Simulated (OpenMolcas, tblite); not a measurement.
## GeO (SMILES [O]=[Ge]): the dipole moment, rung by rung

GeO has 2 atoms, charge 0, and is taken as a singlet. SMILES: `[O]=[Ge]`. The shape is that of a PBE0-D4/def2-TZVP optimisation.

```xyz
2

O     0.0000    0.0000   -0.0230
Ge    0.0000    0.0000    1.5995
```

Each level gives the dipole moment (D). The values are calculated.

```csv
level,kind,program,value (D),CPU time
GFN1-xTB,semi-empirical,tblite,4.24,-
GFN2-xTB,semi-empirical,tblite,4.89,-
HF/cc-pVTZ,Hartree–Fock,OpenMolcas,4.03,4.9 s
SVWN5/cc-pVTZ,LDA,OpenMolcas,2.93,8.8 s
revPBE/cc-pVTZ,GGA,OpenMolcas,2.84,10 s
M06-L/cc-pVTZ,meta-GGA,OpenMolcas,3.15,14 s
M06-2X/cc-pVTZ,hybrid meta-GGA,OpenMolcas,3.54,15 s
PBE0/cc-pVTZ,global hybrid,OpenMolcas,3.22,11 s
```

All-electron rows without a relativistic Hamiltonian named are non-relativistic. The values span 2.84 to 4.89 D. CPU times are rough (shared hosts): they show what a rung costs within a factor of a few.

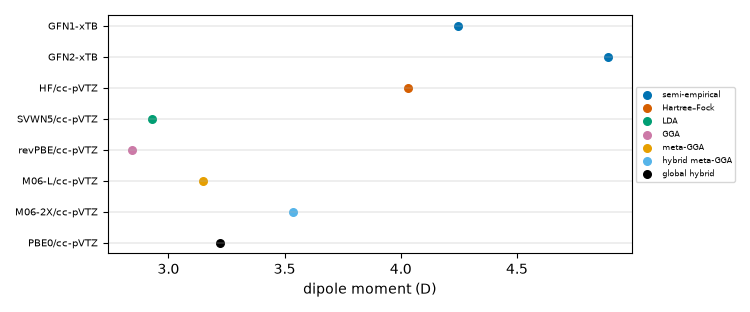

The values of the table, level by level.

Hardware for the timed runs behind this: one thread of Arm Neoverse V2. The machines were shared with other jobs.
